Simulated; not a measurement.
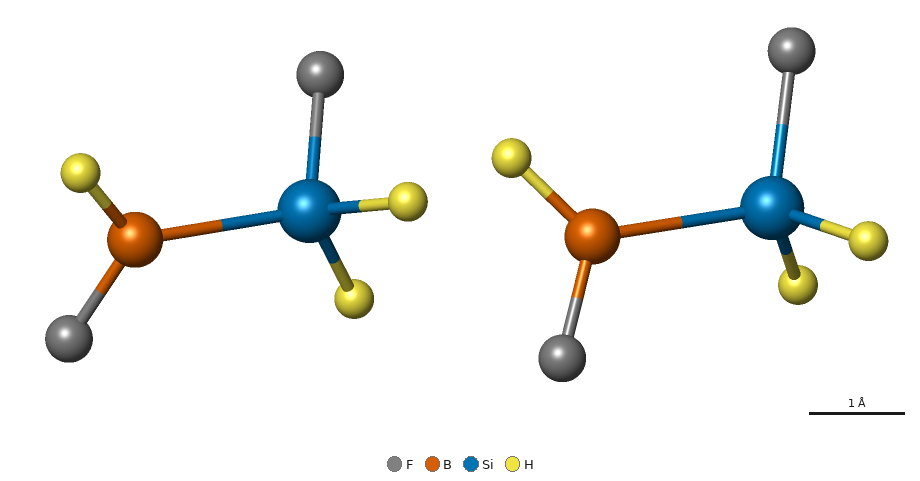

Two geometries of BSiH₃F₂, drawn at one scale. One is the start of a relaxation, the other its converged end. The picture is a ball-and-stick view, seen at a tilt.

The calculation used an electronic-structure code, RKS B3LYP-D4/6-31G. Settings: no spin polarisation; force threshold 0.015 eV/Å; at most 40 steps.

### Which of the two is the end point?

The right one is the relaxed one. The run was meant to prepare an end point of a later path (torsion) calculation, from a guessed geometry; whether the relaxed structure still is that end point isn't judged here. The atom that moves furthest after the best rigid fit is an F atom (0.83 Å). By element the largest moves are F 0.83 Å, H 0.76 Å, Si 0.06 Å, B 0.05 Å. Near-neighbour distances that change, for instance: F–Si 1.619 → 1.711 Å, B–Si 1.972 → 2.030 Å, B–F 1.314 → 1.369 Å, H–Si 1.464 → 1.504 Å. Bond angles that change, for instance: F–Si–H 102.4° → 107.9°, F–B–Si 121.1° → 116.2°, B–Si–H 115.8° → 111.1°. Among other motions, groups turn about B–Si by about 60°. Over 13 accepted moves (15 points after the start) the energy falls by 38.2 kJ/mol. The largest force component goes from 3.3 to 0.0065 eV/Å. The line search rejected the trial steps at points 7, 13 of the run, counted from 0. The forces were under the threshold at step 9 (counted from 0), but the run went on from there. The run took 14 s on 1 thread of Intel(R) Xeon(R) 6975P-C (Granite Rapids), on a shared host, peak memory 0.14 GiB.

Limits of the set-up: the basis has no polarisation functions, which atoms past neon need.
